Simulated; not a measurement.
## Simulated STM of Fe(100)-(2x1)-I, hollow site

Aim: Tersoff-Hamann images and vacuum spectra of Fe(100)-(2x1)-I, hollow site.

Calculated with an electronic-structure code; plane-wave DFT, PBEsol, built-in PAW, in the first sound run; inputs show where later runs differ.

## Step 1: The starting structure

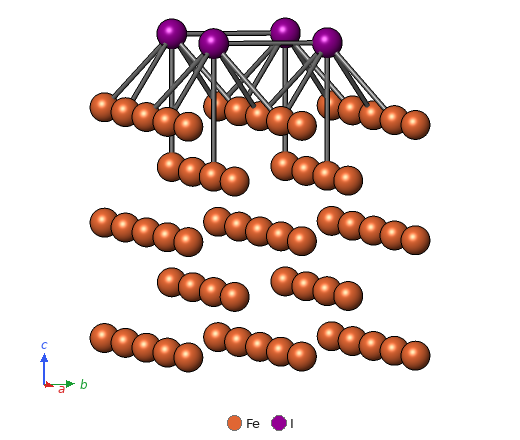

The starting structure, seen from the side, with the c axis up (iron orange, iodine purple). 2×2×1 cells are drawn. Bonds to atoms that aren't drawn are left out. Some periodic images of atoms are drawn too.

The cell holds 11 atoms: 10 Fe and 1 I. Cell: a = 5.740 Å, b = 2.870 Å, c = 24.616 Å, α = 90.0°, β = 90.0°, γ = 90.0°. Vacuum lies along c.

## Step 2: Relaxation

The structure is relaxed first, because levels and dipoles at a surface follow the positions of the outer atoms.

input.yaml reads:

```yaml
crystal:
  lattice:
    - [5.74, 0.0, 0.0]
    - [0.0, 2.87, 0.0]
    - [0.0, 0.0, 24.6160101279]
  atoms:
    - { symbol: Fe, position: [0.0, 0.0, 0.3453037253], spin: 2.5 }
    - { symbol: Fe, position: [0.5, 0.0, 0.3453037253], spin: 2.5 }
    - { symbol: Fe, position: [0.25, 0.5, 0.403599119], spin: 2.5 }
    - { symbol: Fe, position: [0.75, 0.5, 0.403599119], spin: 2.5 }
    - { symbol: Fe, position: [0.0, 0.0, 0.4618945126], spin: 2.5 }
    - { symbol: Fe, position: [0.5, 0.0, 0.4618945126], spin: 2.5 }
    - { symbol: Fe, position: [0.25, 0.5, 0.5201899062], spin: 2.5 }
    - { symbol: Fe, position: [0.75, 0.5, 0.5201899062], spin: 2.5 }
    - { symbol: Fe, position: [0.0, 0.0, 0.5784852999], spin: 2.5 }
    - { symbol: Fe, position: [0.5, 0.0, 0.5784852999], spin: 2.5 }
    - { symbol: I, position: [0.25, 0.5, 0.6546962747] }
magnetization:
  spin_polarized: true
kpoints:
  mp_grid: { grid: [5, 10, 1] }
hamiltonian:
  xc: pbesol
scf:
  occupations: { method: fermi_dirac, width: 0.1 }
  convergence: { dr2_threshold: 1.0e-08 }
efield:
  axis: 3
  dipole_correction: true
  ramp_position: 0.97
  ramp_width: 0.06
relax:
  f_tol: 0.015
  max_steps: 90
  constraints: [{ sites: [0, 1, 2, 3] }]
output:
  write_potential: true
  write_density: true
  volumetric_format: npy
```

Command:

```
$ dft run input.yaml --threads 8 --pin off --max-ram 12288MiB --backend cpu --events-out ev --progress --plain --runs-dir out
```

Numbers of over 12 decimals in the logs are rounded to 6 here.

What it wrote:

```text
Engine: dft, aarch64-unknown-linux-gnu
Pseudopotentials: kind: paw
Pseudopotential: Fe, paw, valence charge 16, recommended cutoff 420 eV (normal), Fe.paw
Pseudopotential: I, paw, valence charge 17, recommended cutoff 420 eV (normal), I.paw
Functional definition: PBEsol
  exchange = pbesol_x
  correlation = pbesol_c
Crystal: 11 atoms, lattice volume = 405.519 Å³
Basis set: ecut = 420 eV, 7985 PW (Γ), exchange–correlation on 80×40×360 points (8 copies of the dense FFT grid, shifted against one another)
Bands: 122, of which v1, the nominal top of the filled ones, is band 89 counted from 1 (88 counted from 0)
Symmetry: 4 space group operations
k-points: 18 of 50
Non-local potential: Fe, projectors of the file, l = 0: 3, l = 1: 2, l = 2: 3, l = 3: 1
Non-local potential: I, projectors of the file, l = 0: 2, l = 1: 2, l = 2: 2, l = 3: 2
PAW form: soft (Blöchl's): semilocal exchange-correlation on the pseudo side does not see the compensation charge
PAW frozen core: Fe, regenerated for the run's functional, and the local potential with it (the file was generated under x = pbe(κ = 0.804, μ = 0.219515), c = pbe(β = 0.066725))
PAW frozen core: I, regenerated for the run's functional, and the local potential with it (the file was generated under x = pbe(κ = 0.804, μ = 0.219515), c = pbe(β = 0.066725))
PAW one-centre angular grid: Fe, 590 points (default); XC on 64 Gauss nodes
PAW one-centre angular grid: I, 590 points (default); XC on 64 Gauss nodes
Initial density: superposition of atomic densities (neutral atoms: chi_scale 0, normalization atom)
Starting moments: Σ|m| = 25 μB on 10 of 11 sites
Initial wavefunctions: pseudopotential atomic-orbital guess
Functional: x = pbesol(κ = 0.804, μ = 0.123457), c = pbesol(β = 0.046)
SCF iter   1: F=—  HF=-51915.712239 eV  |F-HF|=—  |Δ(HF+E_count)|=         —  Δρ=4.10e-2 (↑1.82e-2 ↓4.10e-2)  dr2=6.38e1  dr2_m=1.57e0  M=24.561 μB ∫|m|=24.943 μB  β_m=1.00  ethr=3.10e-3  p=0.000 e·Å  D=6.36e-7 V/Å  ΔV_dip=-0.00 eV  dr2_dipole=7.35e0  V_vac-E_F(+/−)=7.12/7.12 eV  ⟨swp⟩=9.5  Hψ=22435  notcnv=0  defer=221
Mixer restart at iter 1: flushing history
efield: sawtooth ramp at fractional position 0.9700 (set: `efield.ramp_position`, or a place that a band, a saddle search or an elastic batch's reference lends), width 0.0600; the density the first Hamiltonian is built on has a dipole p = 0.000 e·Å; the dipole correction subtracts the counter field D = 6.36e-7 V/Å, which shifts the + side's vacuum level by -0.00 eV against the − side's; the planar-averaged density in the ramp window peaks in size at 5.1e-6 e/Å³
preconditioner: auto → LDOS  [metal: Δε(μ)=0.008 eV  Ē_g=6.829 eV  σ=0.100 eV  W_gap=0.02  n_scr=80 (ndim 8)  ℏωp=17.2 eV  f_vac=0.580  D(μ)=12.81/eV (n_scr^D=80)]
spin=Collinear: LDOS preconditioning applied to the charge; magnetization (m = ρ↑ − ρ↓) channel mixes plain (no charge-response kernel on spin).
SCF iter   2: F=—  HF=-51910.006260 eV  |F-HF|=—  |Δ(HF+E_count)|=    5.71e0  Δρ=1.70e-2 (↑1.70e-2 ↓1.08e-2)  dr2=1.52e1  dr2_m=2.95e-1  M=25.138 μB ∫|m|=25.837 μB  β_m=0.35  ethr=3.10e-3  p=0.012 e·Å  D=5.29e-3 V/Å  ΔV_dip=-0.13 eV  dr2_dipole=2.12e0  V_vac-E_F(+/−)=5.66/5.79 eV  ⟨swp⟩=3.4  Hψ=8782  notcnv=0  defer=388
density mixer auto → msr1: a metal under ldos (density of states about μ 2.52 of a free-electron gas's, 80 screened modes)
SCF iter   3: F=—  HF=-51912.781673 eV  |F-HF|=—  |Δ(HF+E_count)|=    2.78e0  Δρ=7.28e-3 (↑7.28e-3 ↓5.01e-3)  dr2=2.21e0  dr2_m=7.33e-2  M=25.179 μB ∫|m|=26.097 μB  β_m=0.41  ethr=3.10e-3  p=0.032 e·Å  D=1.41e-2 V/Å  ΔV_dip=-0.35 eV  dr2_dipole=4.76e-1  V_vac-E_F(+/−)=4.39/4.74 eV  ⟨swp⟩=2.8  Hψ=6492  notcnv=0  defer=385
SCF iter   4: F=—  HF=-51914.620383 eV  |F-HF|=—  |Δ(HF+E_count)|=    1.84e0  Δρ=4.85e-3 (↑4.85e-3 ↓4.11e-3)  dr2=6.54e-2  dr2_m=5.91e-2  M=25.322 μB ∫|m|=26.358 μB  β_m=0.62  ethr=1.25e-3  p=0.053 e·Å  D=2.37e-2 V/Å  ΔV_dip=-0.58 eV  dr2_dipole=8.52e-3  V_vac-E_F(+/−)=3.56/4.15 eV  ⟨swp⟩=2.9  Hψ=6102  notcnv=0  defer=379
SCF iter   5: F=—  HF=-51915.201628 eV  |F-HF|=—  |Δ(HF+E_count)|=         —  Δρ=4.65e-3 (↑4.65e-3 ↓3.48e-3)  dr2=6.13e-2  dr2_m=5.65e-2  M=25.873 μB ∫|m|=26.886 μB  β_m=0.62  ethr=3.70e-5  p=0.059 e·Å  D=2.62e-2 V/Å  ΔV_dip=-0.64 eV  dr2_dipole=2.32e-2  V_vac-E_F(+/−)=3.44/4.08 eV  ⟨swp⟩=2.8  Hψ=9679  notcnv=0  defer=352
SCF iter   6: F=—  HF=-51915.212435 eV  |F-HF|=—  |Δ(HF+E_count)|=   1.08e-2  Δρ=2.05e-3 (↑2.05e-3 ↓1.33e-3)  dr2=1.17e-2  dr2_m=9.66e-3  M=25.876 μB ∫|m|=26.911 μB  β_m=0.79  ethr=3.46e-5  p=0.051 e·Å  D=2.29e-2 V/Å  ΔV_dip=-0.56 eV  dr2_dipole=4.15e-3  V_vac-E_F(+/−)=3.45/4.01 eV  ⟨swp⟩=2.0  Hψ=5965  notcnv=0  defer=349
SCF iter   7: F=—  HF=-51915.213804 eV  |F-HF|=—  |Δ(HF+E_count)|=   1.37e-3  Δρ=1.12e-3 (↑1.12e-3 ↓5.50e-4)  dr2=6.56e-3  dr2_m=9.52e-4  M=25.899 μB ∫|m|=26.941 μB  β_m=0.65  ethr=6.63e-6  p=0.046 e·Å  D=2.04e-2 V/Å  ΔV_dip=-0.50 eV  dr2_dipole=4.73e-5  V_vac-E_F(+/−)=3.48/3.98 eV  ⟨swp⟩=2.6  Hψ=8344  notcnv=0  defer=349
SCF iter   8: F=—  HF=-51915.211836 eV  |F-HF|=—  |Δ(HF+E_count)|=   1.97e-3  Δρ=2.43e-4 (↑1.62e-4 ↓2.43e-4)  dr2=2.64e-4  dr2_m=7.69e-5  M=25.898 μB ∫|m|=26.941 μB  β_m=0.62  ethr=3.70e-6  p=0.044 e·Å  D=1.97e-2 V/Å  ΔV_dip=-0.48 eV  dr2_dipole=4.04e-6  V_vac-E_F(+/−)=3.49/3.98 eV  ⟨swp⟩=2.2  Hψ=7795  notcnv=0  defer=349
SCF iter   9: F=—  HF=-51915.211832 eV  |F-HF|=—  |Δ(HF+E_count)|=   4.29e-6  Δρ=1.29e-4 (↑1.29e-4 ↓5.51e-5)  dr2=5.45e-5  dr2_m=2.01e-5  M=25.901 μB ∫|m|=26.945 μB  β_m=0.66  ethr=1.49e-7  p=0.044 e·Å  D=1.94e-2 V/Å  ΔV_dip=-0.48 eV  dr2_dipole=7.54e-8  V_vac-E_F(+/−)=3.49/3.97 eV  ⟨swp⟩=3.1  Hψ=8342  notcnv=0  defer=349
SCF iter  10: F=—  HF=-51915.211854 eV  |F-HF|=—  |Δ(HF+E_count)|=   2.22e-5  Δρ=5.14e-5 (↑5.14e-5 ↓3.11e-5)  dr2=1.46e-5  dr2_m=2.51e-6  M=25.903 μB ∫|m|=26.948 μB  β_m=0.68  ethr=3.08e-8  p=0.043 e·Å  D=1.93e-2 V/Å  ΔV_dip=-0.48 eV  dr2_dipole=7.11e-8  V_vac-E_F(+/−)=3.50/3.97 eV  ⟨swp⟩=2.3  Hψ=6738  notcnv=0  defer=349
SCF iter  11: F=—  HF=-51915.211857 eV  |F-HF|=—  |Δ(HF+E_count)|=   3.57e-6  Δρ=3.78e-5 (↑3.78e-5 ↓2.43e-5)  dr2=7.73e-6  dr2_m=1.53e-6  M=25.905 μB ∫|m|=26.950 μB  β_m=0.56  ethr=8.24e-9  p=0.043 e·Å  D=1.93e-2 V/Å  ΔV_dip=-0.47 eV  dr2_dipole=4.39e-7  V_vac-E_F(+/−)=3.50/3.97 eV  ⟨swp⟩=2.3  Hψ=7467  notcnv=0  defer=349
[...]
SCF iter   3: F=—  HF=-51915.369104 eV  |F-HF|=—  |Δ(HF+E_count)|=   4.92e-6  Δρ=5.76e-5 (↑5.76e-5 ↓2.66e-5)  dr2=1.76e-5  dr2_m=2.75e-6  M=24.967 μB ∫|m|=25.912 μB  β_m=0.62  ethr=3.83e-8  p=0.038 e·Å  D=1.68e-2 V/Å  ΔV_dip=-0.41 eV  dr2_dipole=1.58e-6  V_vac-E_F(+/−)=3.53/3.94 eV  ⟨swp⟩=2.0  Hψ=5693  notcnv=0  defer=351
SCF iter   4: F=—  HF=-51915.369117 eV  |F-HF|=—  |Δ(HF+E_count)|=   1.37e-5  Δρ=4.13e-5 (↑4.13e-5 ↓1.42e-5)  dr2=8.64e-6  dr2_m=1.73e-6  M=24.969 μB ∫|m|=25.914 μB  β_m=0.54  ethr=9.92e-9  p=0.038 e·Å  D=1.68e-2 V/Å  ΔV_dip=-0.41 eV  dr2_dipole=3.09e-8  V_vac-E_F(+/−)=3.53/3.95 eV  ⟨swp⟩=2.2  Hψ=7546  notcnv=0  defer=350
SCF iter   5: F=—  HF=-51915.369117 eV  |F-HF|=—  |Δ(HF+E_count)|=   6.73e-7  Δρ=1.37e-5 (↑1.37e-5 ↓9.48e-6)  dr2=4.75e-7  dr2_m=4.16e-7  M=24.968 μB ∫|m|=25.913 μB  β_m=0.74  ethr=4.88e-9  p=0.038 e·Å  D=1.68e-2 V/Å  ΔV_dip=-0.41 eV  dr2_dipole=3.73e-8  V_vac-E_F(+/−)=3.53/3.95 eV  ⟨swp⟩=2.6  Hψ=7404  notcnv=0  defer=350
SCF iter   6: F=—  HF=-51915.369117 eV  |F-HF|=—  |Δ(HF+E_count)|=   6.23e-7  Δρ=9.24e-6 (↑9.24e-6 ↓4.37e-6)  dr2=3.44e-7  dr2_m=1.07e-7  M=24.968 μB ∫|m|=25.913 μB  β_m=0.73  ethr=2.69e-10  p=0.038 e·Å  D=1.68e-2 V/Å  ΔV_dip=-0.41 eV  dr2_dipole=4.69e-10  V_vac-E_F(+/−)=3.53/3.95 eV  ⟨swp⟩=2.7  Hψ=8153  notcnv=0  defer=350
SCF iter   7: F=—  HF=-51915.369117 eV  |F-HF|=—  |Δ(HF+E_count)|=   3.48e-8  Δρ=3.51e-6 (↑3.51e-6 ↓1.94e-6)  dr2=1.41e-7  dr2_m=1.43e-8  M=24.968 μB ∫|m|=25.913 μB  β_m=0.65  ethr=1.94e-10  p=0.038 e·Å  D=1.68e-2 V/Å  ΔV_dip=-0.41 eV  dr2_dipole=3.21e-8  V_vac-E_F(+/−)=3.53/3.95 eV  ⟨swp⟩=2.0  Hψ=7364  notcnv=0  defer=350
SCF iter   8: F=—  HF=-51915.369117 eV  |F-HF|=—  |Δ(HF+E_count)|=   6.88e-9  Δρ=1.51e-6 (↑1.51e-6 ↓9.02e-7)  dr2=5.88e-9  dr2_m=4.34e-9  M=24.968 μB ∫|m|=25.913 μB  β_m=0.73  ethr=7.97e-11  p=0.038 e·Å  D=1.68e-2 V/Å  ΔV_dip=-0.41 eV  dr2_dipole=2.12e-10  V_vac-E_F(+/−)=3.53/3.95 eV  ⟨swp⟩=2.5  Hψ=6879  notcnv=0  defer=350
SCF iter   9: F=—  HF=-51915.369117 eV  |F-HF|=—  |Δ(HF+E_count)|=   7.68e-9  Δρ=8.82e-7 (↑8.82e-7 ↓3.48e-7)  dr2=3.94e-9  dr2_m=6.58e-10  M=24.968 μB ∫|m|=25.913 μB  β_m=0.61  ethr=3.32e-12  p=0.038 e·Å  D=1.68e-2 V/Å  ΔV_dip=-0.41 eV  dr2_dipole=8.71e-11  V_vac-E_F(+/−)=3.53/3.95 eV  ⟨swp⟩=3.3  Hψ=9784  notcnv=0  defer=350
SCF iter  10: F=—  HF=-51915.369117 eV  |F-HF|=—  |Δ(HF+E_count)|=   1.30e-9  Δρ=1.18e-6 (↑2.80e-7 ↓1.18e-6)  dr2=1.74e-8  dr2_m=9.56e-10  M=24.968 μB ∫|m|=25.913 μB  β_m=0.59  ethr=2.23e-12  p=0.038 e·Å  D=1.68e-2 V/Å  ΔV_dip=-0.41 eV  dr2_dipole=1.21e-9  V_vac-E_F(+/−)=3.53/3.95 eV  ⟨swp⟩=2.4  Hψ=8046  notcnv=0  defer=350
SCF iter  11: F=-51915.369117 eV  HF=-51915.369117 eV  |F-HF|=2.04e-9  |Δ(HF+E_count)|=  8.37e-10  Δρ=4.19e-7 (↑7.04e-8 ↓4.19e-7)  dr2=1.62e-9  dr2_m=1.64e-10  M=24.968 μB ∫|m|=25.913 μB  ethr=2.23e-12  p=0.038 e·Å  D=1.68e-2 V/Å  ΔV_dip=-0.41 eV  dr2_dipole=1.09e-10  V_vac-E_F(+/−)=3.53/3.95 eV  ⟨swp⟩=6.1  Hψ=21529  notcnv=0
SCF 5 converged in 11 iterations: F = -51915.369117 eV  dr2 = 1.62e-9
relax step   5: F+E_penalty+E_count = -51915.36911716 eV  Δ(F+E_penalty+E_count) = -1.682e-4 eV  max|allowed force component| = 5.165e-3 eV/Å  Δτ_max = 0.0035 Å  (11 SCF iters, accepted)
NSCF: frozen V_eff on 18 k-points
the band table was solved once a step of the walk had ended and its energy, with any forces and stress, was formed, with the checks that follow a solve (22875 applications of the Hamiltonian). They found nothing against the state; the energy, forces and stress were not computed again (output.eigenvalues in the input reference)
WARN: The output density's exchange-correlation potential varies sharply where the density is thin. Do not read a vacuum level from v_tot or v_xc, or from such a field of the output density. On a cell that repeats whose density bears no net charge and no dipole along the vacuum's axis use v_es (v_loc + v_h of the components); under efield.dipole_correction with no amplitude use v_es + v_field, which holds any externa [...]
SCF converged after 11 iterations
Magnetization: 24.9685 μB (100.9842 up, 76.0158 down)
Absolute magnetization: 25.9152 μB (∫|ρ↑−ρ↓|, with the PAW one-centre terms)
Spin contamination: 0.4287 ħ² per cell (⟨S²⟩ above its minimum at these occupations)
Per-site moments (μB) at R_I (Å): [(2.960818, 1.025266), (2.960818, 1.025266), (2.336704, 1.010920), (2.294512, 1.004154), (2.284401, 1.004154), (2.284401, 1.004154), (2.302650, 1.005040), (2.173634, 0.999124), (2.553862, 0.999124), (2.553862, 0.999124), (0.011487, 1.151021)]
Free energy (F): -51915.369117 eV
Harris-Foulkes:  -51915.369117 eV  (|F-HF|=2.04e-9)
Internal energy: -51914.962569 eV  (E = F + TS)
E sigma→0 (E₀):  -51915.165843 eV
Entropy (-TS):   -0.406548 eV (-36.959 meV/atom)
Fermi energy:    3.721212 eV
Dipole field:    D = 0.016786 V/Å  (p = 0.037619 e·Å, saw-weighted, corrected)
Work function:   Φ+ = 3.5325 eV   Φ− = 3.9458 eV
Levels:          The Fermi level and band energies are counted from a zero that moves with the ramp; work functions are not
--- Per-component energies (eV) ---
  E_band       = -4942.661844
  E_kinetic    = 3685.472499
  E_local      = -346142.909583  (includes V_loc(G=0)·N_el)
  E_nonlocal   = 2134.756425
  E_hartree    = 170211.552402
  E_xc         = -1288.613935
  E_vxc        = -1629.657132  (∫ρ·V_xc dr)
  E_paw        = -18100.662443  (= ΣΔE_a)
  E_vpaw       = -3415.180014  (= ΣTr[D̂ρ^β])
  E_aug_tail   = 0.008357  (compensation charges beyond the density's cutoff)
  E_efield     = 0.000316  (sawtooth field / dipole correction)
  E_vefield    = 1.733937  (∫n·V_field dr)
  E_ewald      = 137583.229234
  E_core_change = 2.204159  (= ΣΔE_core)
  E_smearing   = -0.406548  (= −TS)
  E_closure    = 0.000000  (closes the sum)
  Σ components = -51915.369117   (vs F -51915.369117, Δ=0.00e0)
--- Forces (eV/Å), atoms counted from 1 ---
  atom   1  Fe     0.00841564     0.00000000     0.76470383
  atom   2  Fe    -0.00841564     0.00000000     0.76470383
  atom   3  Fe     0.00000000     0.00000000    -0.80329102
  atom   4  Fe     0.00000000     0.00000000    -0.72375152
  atom   5  Fe    -0.00059471     0.00000000     0.00057833
  atom   6  Fe     0.00059471     0.00000000     0.00057833
  atom   7  Fe     0.00000000     0.00000000     0.00047568
  atom   8  Fe     0.00000000     0.00000000    -0.00516496
  atom   9  Fe     0.00376321     0.00000000    -0.00005410
  atom  10  Fe    -0.00376321     0.00000000    -0.00005410
  atom  11  I      0.00000000     0.00000000     0.00130044
  max |Σ_I F_I| component: 2.47e-5 eV/Å
--- Band table (eV; the first three rows and the last of 36) ---
  k-point 0 ↑: bands = [... 85 lower, 2.2785, 2.3064, 2.4462, 2.4698, 2.5489, 2.6051, 2.6795, 2.8072, ... 29 higher]
  k-point 1 ↑: bands = [... 85 lower, 2.3761, 2.4762, 2.4777, 2.5790, 2.6183, 2.6265, 2.6293, 2.7906, ... 29 higher]
  k-point 2 ↑: bands = [... 85 lower, 2.1861, 2.4525, 2.4762, 2.5489, 2.5821, 2.6741, 2.6842, 2.7036, ... 29 higher]
  k-point 17 ↓: bands = [... 85 lower, 4.9276, 4.9797, 4.9893, 5.1595, 5.2642, 5.3106, 5.3776, 5.4047, ... 29 higher]
--- Relaxed structure (5 steps of the walk, 5 accepted, 0 SCFs on fresh bases) ---
  F+E_penalty+E_count = -51915.36911716 eV   max|allowed force component| = 5.165e-3 eV/Å
  atoms:
    - { symbol: Fe, position: [0.0, 0.0, 0.345304] }
    - { symbol: Fe, position: [0.5, 0.0, 0.345304] }
    - { symbol: Fe, position: [0.25, 0.5, 0.403599] }
    - { symbol: Fe, position: [0.750000, 0.5, 0.403599] }
    - { symbol: Fe, position: [-0.0024318, 0.0, 0.458813] }
    - { symbol: Fe, position: [0.502432, 0.0, 0.458813] }
    - { symbol: Fe, position: [0.25, 0.5, 0.512976] }
    - { symbol: Fe, position: [0.750000, 0.5, 0.515846] }
    - { symbol: Fe, position: [0.00349388, 0.0, 0.568661] }
    - { symbol: Fe, position: [0.496506, 0.0, 0.568661] }
    - { symbol: I, position: [0.25, 0.5, 0.647064] }
```

Elapsed: 3.6 min, on 8 threads of Arm Neoverse V2, shared host; peak memory 2.7 GiB; 28 min of CPU time.

The steps of the relaxation:

```tsv
step	energy less that of the first step (eV)	largest force component (eV/Å)
1	0.0000	0.6020
2	-0.1197	0.3301
3	-0.1557	0.0640
4	-0.1571	0.0347
5	-0.1573	0.0052
```

Forces are held to the 4 operations that the run works with; a distortion that breaks them can't arise in this run.

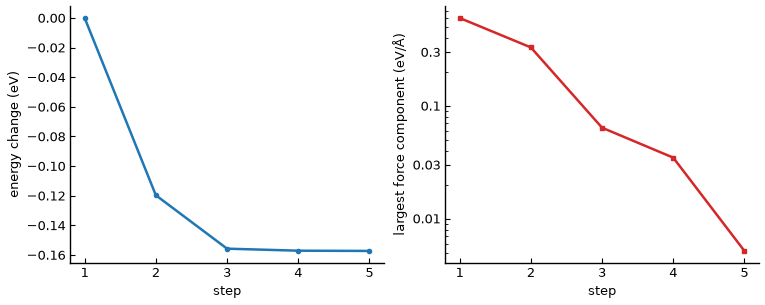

Energy and largest force along the relaxation.

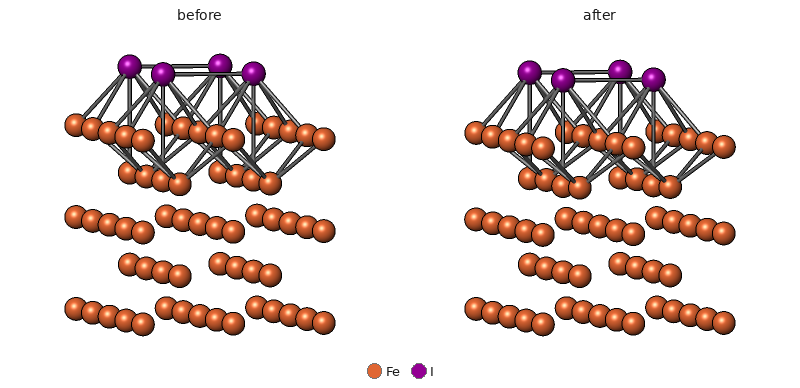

Before and after, at one scale.

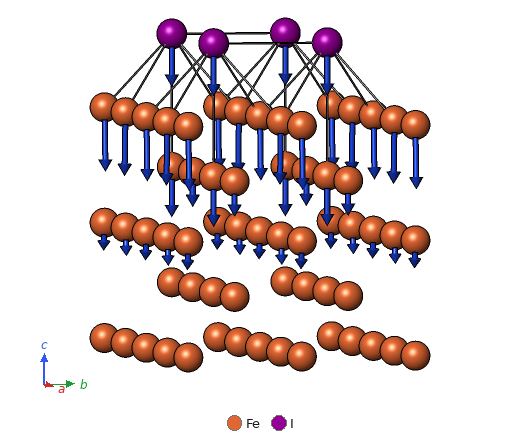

Displacements in the relaxation, exaggerated; the longest in the cell stands for 0.24 Å. Bonds to atoms that aren't drawn are left out. 2×2×1 cells are drawn. Some periodic images of atoms are drawn too.

The atoms that moved most (Å):

```tsv
atom	dx	dy	dz	length
Fe10	-0.020	0.000	-0.242	0.243
Fe9	0.020	0.000	-0.242	0.243
I11	0.000	0.000	-0.188	0.188
Fe7	0.000	0.000	-0.178	0.178
Fe8	0.000	0.000	-0.107	0.107
Fe5	-0.014	0.000	-0.076	0.077
Fe6	0.014	0.000	-0.076	0.077
```

This step gave:

- energy at zero smearing: -51915.1658 eV
- total moment: 24.97 μB
- work function, upper face: 3.533 eV
- work function, lower face: 3.946 eV
- dipole along the normal: 0.03762 e·Å
- step between the vacuum levels: -0.4132 eV

Site moment by atom:

```tsv
atom	site moment (μB)
Fe1	2.96
Fe2	2.96
Fe3	2.34
Fe4	2.29
Fe5	2.28
Fe6	2.28
Fe7	2.30
Fe8	2.17
Fe9	2.55
Fe10	2.55
I11	0.01
```

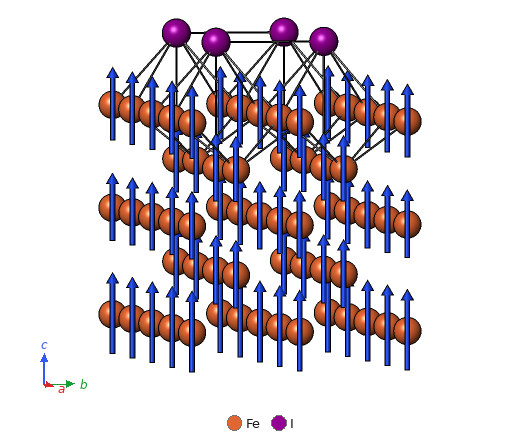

Site moment as arrows, the longest 2.96 μB. Up and down stand for the sign. Arrows give size and sign along the axis of quantisation, drawn up and down the page. 2×2×1 cells are drawn. Some periodic images of atoms are drawn too.

The relaxation took 5 steps and lowered the energy by 0.16 eV; the largest force on the free atoms ends at 0.0052 eV/Å.

The work function of the upper face is 3.53 eV.

(Continued in part 2 of 4.)

[Logs are printed without paths, hosts, clocks, repeated set-up lines and the standing remarks that a program may print on its own settings, such as how far it seeks lower states.]

[Hosts, paths, dates, database ids (printed as entryN), source tags and the programs' standing remarks are cut or masked in the printed files.]
